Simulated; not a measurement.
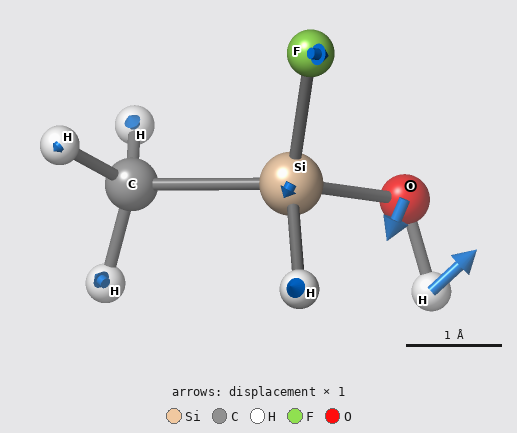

A relaxation of CH$_{5}$FOSi. The starting structure is drawn; blue arrows show the displacements, at their true length. The two geometries are superimposed by the best rigid fit.

A ball-and-stick model, seen from a free direction.

The run prepares the start of a later molecular dynamics calculation, from a guessed geometry.

Method: RKS BHLYP-D4/6-31G. Settings: no spin polarisation; force threshold 0.02 eV/Å; at most 40 steps.

**Which element moves most?**

Hydrogen: up to 0.65 Å, against 0.48 Å for oxygen.

**What happened in the run?**

An H atom moves most after the best rigid fit: 0.65 Å. Largest moves by element: H 0.65 Å, O 0.48 Å, F 0.26 Å, Si 0.17 Å, C 0.07 Å. Among the contacts that change: F–Si 1.590 → 1.683 Å, H–O 1.010 → 0.954 Å, H–Si 1.459 → 1.487 Å, C–H 1.110 → 1.085 Å. Among the angles between lasting bonds that change: Si–O–H 109.5° → 130.5°, C–Si–H 109.5° → 115.4°, F–Si–H 109.5° → 104.9°. Among other motions, groups turn about O–Si by about 85°. The energy falls by 0.571 eV in 8 geometry steps. Largest force component: 3 eV/Å at the start, 0.0072 eV/Å at the end. The run took 26 s on 1 thread of Arm Neoverse V1 (shared host), peak memory 0.15 GiB.

Limits of the set-up: the basis has no polarisation functions, which atoms past neon need.
